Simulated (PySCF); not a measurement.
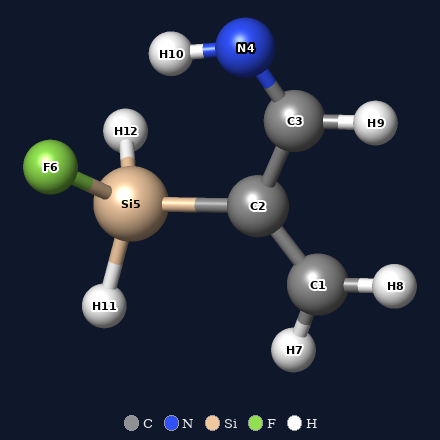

C₃H₆FNSi. Vertical core-electron binding energies by ΔSCF (B3LYP, pcX-2 on the ionised atom, pcseg-1 elsewhere, spin-free X2C; PySCF 2.14.0, at a PBE0-D3(BJ)/def2-SVP geometry (no frequency check)), gas phase, against the vacuum level. One atom of each kind was ionised; within a panel, areas follow the number of like atoms and 2j + 1 (2p levels are split by first-order spin-orbit coupling, an approximation), each panel is scaled alone, Gaussians of 0.4 eV full width. Only the regions named are shown. Lines closer than the width merge in the curve.

> Predict the C 1s, Si 2p and Si 1s photoelectron lines.

```csv
level,atoms,binding energy (eV)
C 1s,C3,292.3
C 1s,C1,291.2
C 1s,C2,291.0
Si 2p1/2,Si5,108.9
Si 2p3/2,Si5,108.3
Si 1s,Si5,1846.9
```

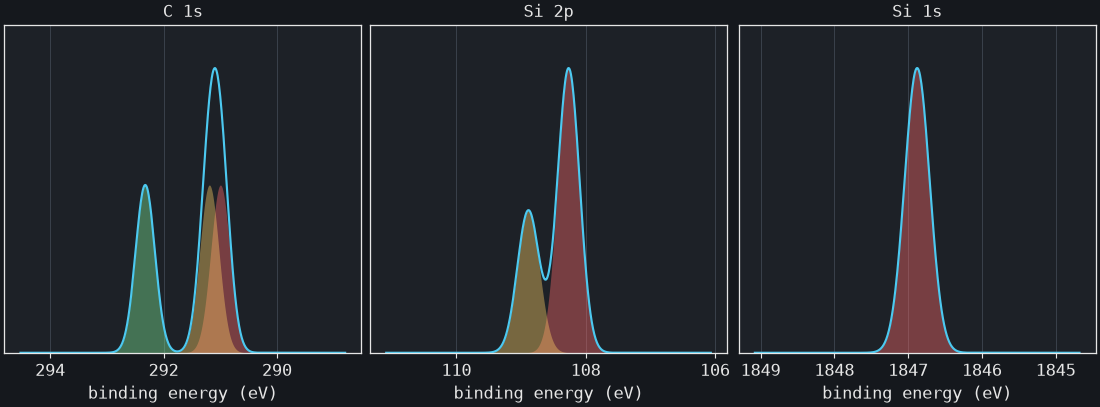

Caveats: one conformer of a flexible molecule.

Cost: the PySCF run behind this (12 atoms in its input) needed 62 s of wall time on one thread of Arm Neoverse V1, with a peak memory of 0.6 GiB. The host was shared, so the time is rough.
